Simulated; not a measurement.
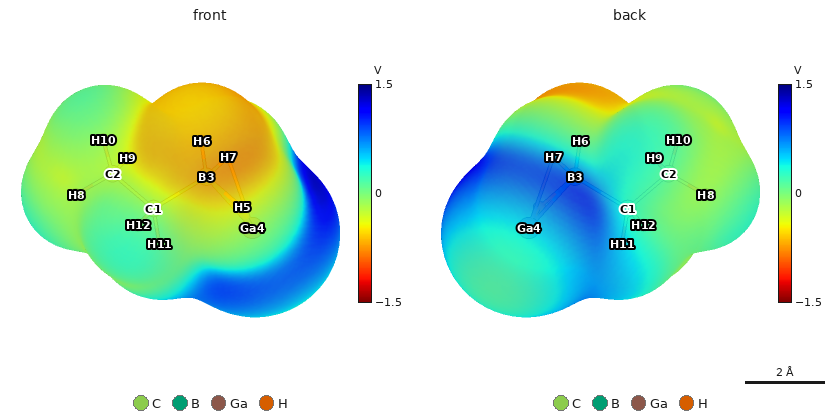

C₂H₈BGa. The molecular electrostatic potential painted on the density surface at 0.001 e/bohr³, seen from the front and from behind; the colour scale runs from red (negative) to blue (positive).

Geometry: B3LYP-D3(BJ)/def2-SVP.

Theory: isolated molecule in a Gaussian basis; Kohn-Sham density functional theory, functional PBE0.

Input file:

```
crystal:
  periodic: [false, false, false]
  atoms:
    - {symbol: C, position_ang: [-0.072484, 0.168066, -0.055897]}
    - {symbol: C, position_ang: [-0.342047, 0.189149, -1.563935]}
    - {symbol: B, position_ang: [1.455785, -0.267754, 0.299122]}
    - {symbol: Ga, position_ang: [0.659889, -2.120100, 1.357451]}
    - {symbol: H, position_ang: [1.622785, -0.403167, 1.560094]}
    - {symbol: H, position_ang: [2.331323, 0.463186, -0.113773]}
    - {symbol: H, position_ang: [1.713928, -1.441374, -0.151555]}
    - {symbol: H, position_ang: [-1.357273, 0.544455, -1.807688]}
    - {symbol: H, position_ang: [-0.228066, -0.816247, -2.003648]}
    - {symbol: H, position_ang: [0.377452, 0.845478, -2.079434]}
    - {symbol: H, position_ang: [-0.871363, -0.448714, 0.423727]}
    - {symbol: H, position_ang: [-0.233748, 1.168602, 0.383149]}
basis:
  gaussian: {orbitals: def2-TZVPD}
hamiltonian: {xc: {name: PBE0}}
output: {forces: true, orbitals: {seedname: orbitals}}
```

Launched as:

```sh
dft run input.yaml --threads 2 --pin off --max-ram 4350MiB --events-out events.jsonl --progress --plain --runs-dir runs
```

### Which sites attract a positive test charge, and which a negative one?

A positive charge is drawn to the negative regions and a negative charge to the positive ones. The most negative region (about −0.7 V, or −16 kcal/mol for a unit charge) lies over H6, the most positive (about +1.3 V, or +30 kcal/mol for a unit charge) over Ga4.

Time and hardware: the run behind this (12 atoms in its input) took 9.3 s of wall time on 2 threads of Arm Neoverse V2. The host was shared, so the time is rough. The program was a development build.
